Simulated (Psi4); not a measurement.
**CH5AlO (SMILES [CH3][AlH][OH]): wB97X-V/aug-cc-pVDZ**

Aim: the vertical ionisation energy of CH5AlO at wB97X-V/aug-cc-pVDZ, from 2 runs. 

The results are computed with Psi4 1.11.

1 further run of the same task is left out (set aside as unsound or not needed).

### 1 The structure to begin with

CH5AlO: 8 atoms, total charge 0, spin state singlet. As SMILES, `[CH3][AlH][OH]`. Geometry: relaxed at PBE0-D4/def2-TZVP. This is one conformer, not always the lowest.

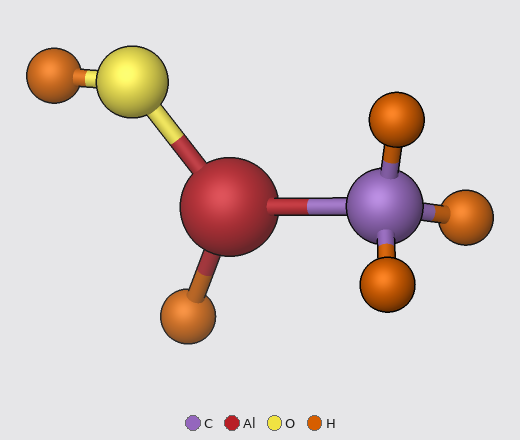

The structure, seen from a chosen angle (carbon purple, aluminium red, oxygen yellow, hydrogen orange).

### 2 A single-point energy at wB97X-V/aug-cc-pVDZ

job.dat reads:

```
memory 1.6 GB

molecule system {
  C     -0.777900     0.982200    -0.070900
  Al     0.579700    -0.394200    -0.239900
  O      0.544600    -1.676400     0.876800
  H     -0.325100     1.954500     0.149300
  H     -1.491400     0.755400     0.724300
  H     -1.335700     1.105000    -1.004800
  H      1.716800    -0.394500    -1.350200
  H      1.181200    -2.389100     0.859500
  units angstrom
  symmetry c1
  no_reorient
  no_com
}

set globals {
  basis                aug-cc-pVDZ
  puream               true
  e_convergence        1e-09
  d_convergence        1e-08
  scf_type             pk
  dft_radial_points    99
  dft_spherical_points 590
}

E, wfn = energy("wb97x-v", return_wfn=True)
print_variables()
```

Started as:

```bash
$ psi4 -n 1 job.dat job.out
```

job.out:

```text
[...]
  Running in c1 symmetry.
[...]
  Nuclear repulsion =   98.976519589456259
[...]
  Multiplicity = 1
[...]
  Nalpha       = 16
  Nbeta        = 16
[...]
    Number of basis functions: 118
[...]
   @RKS iter   1:  -358.41892242656996   -7.20982e-01   7.38641e-03 ADIIS/DIIS
[...]
   @RKS iter  11:  -358.75352120542169   -5.28644e-12   2.71489e-09 DIIS
[...]
    Orbital Energies [Eh]
    ---------------------
    Doubly Occupied:
       1A    -56.075343     2A    -19.215899     3A    -10.254287
       4A     -4.246307     5A     -2.795387     6A     -2.789039
       7A     -2.786628     8A     -1.101441     9A     -0.809379
      10A     -0.609918    11A     -0.506504    12A     -0.499573
      13A     -0.484990    14A     -0.431408    15A     -0.430296
      16A     -0.382688
[...]
  @RKS Final Energy:  -358.75352120542169
   => Energetics <=
    Nuclear Repulsion Energy =             98.9765195894562595
    One-Electron Energy =                -691.9332595613585681
    Two-Electron Energy =                 258.9172464326151726
    DFT Exchange-Correlation Energy =     -24.8459488098644066
    Empirical Dispersion Energy =           0.0000000000000000
    VV10 Nonlocal Energy =                  0.1319211437297923
    Total Energy =                       -358.7535212054216913
[...]
 Multipole Moments:
 ------------------------------------------------------------------------------------
     Multipole            Electronic (a.u.)      Nuclear  (a.u.)        Total (a.u.)
 ------------------------------------------------------------------------------------
 L = 1.  Multiply by 2.5417464519 to convert [e a0] to [Debye]
 Dipole X            :        -12.9951717           13.1738477            0.1786761
 Dipole Y            :         21.9521142          -21.9421770            0.0099372
 Dipole Z            :         -5.5636638            5.3826959           -0.1809679
 Magnitude           :                                                    0.2545059
[...]
```

It took 2.8 min on 1 thread of Intel Xeon Platinum 8375C at 2.90GHz (Ice Lake), shared host; peak memory 0.97 GiB.

### 3 The doublet cation at the same level

ch5alo.py reads:

```python
import psi4

psi4.set_memory('1600 MB')
psi4.set_num_threads(1)
psi4.set_output_file('psi4.out', False)

mol = psi4.geometry("""
1 2
C     -0.777900     0.982200    -0.070900
Al     0.579700    -0.394200    -0.239900
O      0.544600    -1.676400     0.876800
H     -0.325100     1.954500     0.149300
H     -1.491400     0.755400     0.724300
H     -1.335700     1.105000    -1.004800
H      1.716800    -0.394500    -1.350200
H      1.181200    -2.389100     0.859500
symmetry c1
no_reorient
no_com
""")

options = {'basis': 'aug-cc-pVDZ', 'reference': 'uks', 'puream': True, 'e_convergence': 1e-09, 'd_convergence': 1e-08, 'scf_type': 'pk', 'dft_radial_points': 99, 'dft_spherical_points': 590, 'maxiter': 100}
psi4.set_options(options)

result = psi4.energy("WB97X-V", molecule=mol)
print(f'total energy {result:.8f} hartree = {result * 27.211386:.5f} eV')
```

Started as:

```bash
$ python ch5alo.py
```

psi4.out:

```text
[...]
  Running in c1 symmetry.
[...]
  Nuclear repulsion =   98.976519589456259
[...]
  Multiplicity = 2
[...]
  Nalpha       = 16
  Nbeta        = 15
[...]
    Number of basis functions: 118
[...]
   @UKS iter   1:  -358.02179589466715   -3.23855e-01   7.02311e-03 DIIS/ADIIS
[...]
   @UKS iter  17:  -358.36653888815829   -8.07177e-12   6.42078e-09 DIIS
[...]
   @S^2 Observed:                7.692149910E-01
[...]
    Orbital Energies [Eh]
    ---------------------
    Alpha Occupied:
       1A    -56.355138     2A    -19.429050     3A    -10.540078
       4A     -4.521924     5A     -3.069026     6A     -3.067389
       7A     -3.062583     8A     -1.309631     9A     -1.082742
      10A     -0.826690    11A     -0.773595    12A     -0.755209
      13A     -0.746573    14A     -0.694160    15A     -0.651455
      16A     -0.635238
    Alpha Virtual:
      17A     -0.161855    18A     -0.130496    19A     -0.104712
      20A     -0.081831    21A     -0.065566    22A     -0.064856
      23A     -0.052008    24A     -0.042401    25A     -0.039728
[...]
  @UKS Final Energy:  -358.36653888815829
   => Energetics <=
    Nuclear Repulsion Energy =             98.9765195894562595
    One-Electron Energy =                -683.8918062677985290
    Two-Electron Energy =                 251.1061692075614644
    DFT Exchange-Correlation Energy =     -24.6863997679467921
    Empirical Dispersion Energy =           0.0000000000000000
    VV10 Nonlocal Energy =                  0.1289783505692616
    Total Energy =                       -358.3665388881582885
[...]
 Multipole Moments:
 ------------------------------------------------------------------------------------
     Multipole            Electronic (a.u.)      Nuclear  (a.u.)        Total (a.u.)
 ------------------------------------------------------------------------------------
 L = 1.  Multiply by 2.5417464519 to convert [e a0] to [Debye]
 Dipole X            :        -12.5024579           13.1738477            0.6713898
 Dipole Y            :         22.1155630          -21.9421770            0.1733860
 Dipole Z            :         -6.1892561            5.3826959           -0.8065602
 Magnitude           :                                                    1.0636570
[...]
```

The script printed:

```text
total energy -358.36653889 hartree = -9751.65022 eV
```

Run time: 5.1 min. Hardware: 1 thread of Intel Xeon Platinum 8375C at 2.90GHz (Ice Lake), shared host; peak memory 0.98 GiB.

### 4 Summary of results

Level: wB97X-V/aug-cc-pVDZ.

| quantity | value |
| --- | --- |
| singlet CH5AlO: total energy | -358.75352 Eh |
| singlet CH5AlO: dipole moment | 0.65 D |
| singlet CH5AlO: HOMO energy | -10.41 eV |
| singlet CH5AlO: LUMO energy | 0.78 eV |
| singlet CH5AlO: HOMO–LUMO gap | 11.19 eV |
| doublet cation: total energy | -358.36654 Eh |
| doublet cation: HOMO energy (highest over α and β) | -17.13 eV |
| doublet cation: LUMO energy (lowest over α and β) | -10.65 eV |
| doublet cation: ⟨S²⟩ | 0.769 |
| vertical ionisation energy (to the doublet cation) | 10.530 eV |

**Reading.** Removing an electron at fixed nuclei costs 10.53 eV (1016 kJ/mol). The negative HOMO energy of the first species, 10.41 eV, lies 0.12 eV below that difference.
